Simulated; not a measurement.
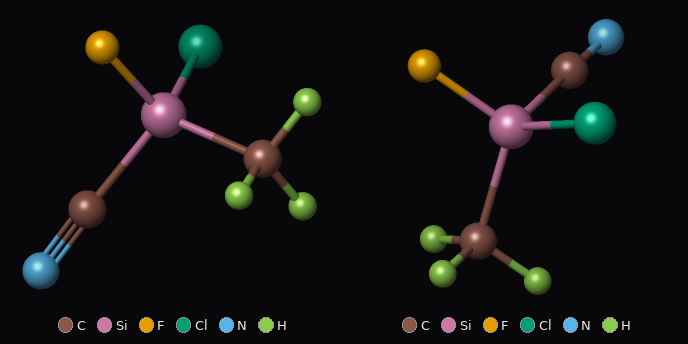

Two views of one molecule.

The computed structure is the end point of a PBE-D4/def2-SVP optimisation. No frequency run is at hand to confirm it as a minimum.

Describe the molecule.

Formula C2H3ClFNSi. SMILES: `C[Si@@](F)(Cl)C#N`. It has no ring. Among its groups: nitrile. The point group is C1. Coordination: 1 C tetrahedral; 1 Si tetrahedral; 1 C linear.

Cost: the run behind this (9 atoms in its input) took 10 s on 2 threads of AMD EPYC 7R13. The host was shared, and the program was a development build.
